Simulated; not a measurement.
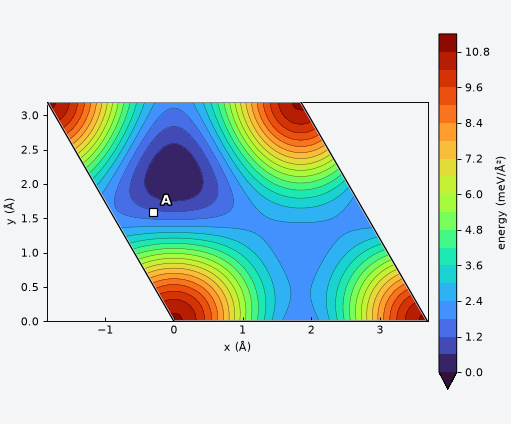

A bilayer with NbTe₂ on ZrSe₂ (1T type), the upper one turned by 180 degrees about the normal (6 atoms in the cell). 
- The upper layer of a bilayer is slid over the lower one; relaxed at each slide: nothing; the origin of the map has Te6 above Se2; the distance between the facing planes is held at 3.32 Å.
- Places are given modulo a cell vector. The map is drawn in real space over the plane of the slide.
- Grid: 6 × 6 points; 10 points were computed and 26 follow by symmetry.
- Energies are in meV/Å², from the lowest grid point.
- At a held distance the lowest stacking need not be the one that binds best once the distance relaxes.
- Theory: DFT PBE+D3(BJ), scalar-relativistic, plane waves, PAW. Settings: cutoff 420 eV, k-mesh 9×9×1, gaussian smearing 0.1 eV, no spin polarisation.

Drawn: filled contours, the outline of one cell of the plane, the point A. Between grid points the surface is interpolated.

Q: Is A at rest? If not, where is it pushed?

A: A, at (1/6, 3/6) of the cell vectors, is not a stationary point. The computed force is 0.049 eV/Å in the plane, pointing up in the picture (components 0.007 and 0.049 eV/Å, for the cell of 11.81 Å², or 4.2 meV/Å² for each Å).

PAW datasets: the set soft_1.

Timing: the run behind this (6 atoms in its input) needed 9.3 min on one thread of Arm Neoverse V1. Command: `dft run input.yaml --threads 1 --pin off --max-ram 3072MiB --backend cpu --events-out ev --progress --plain --runs-dir out`. The host was shared, so the time is rough. The program was a development build.
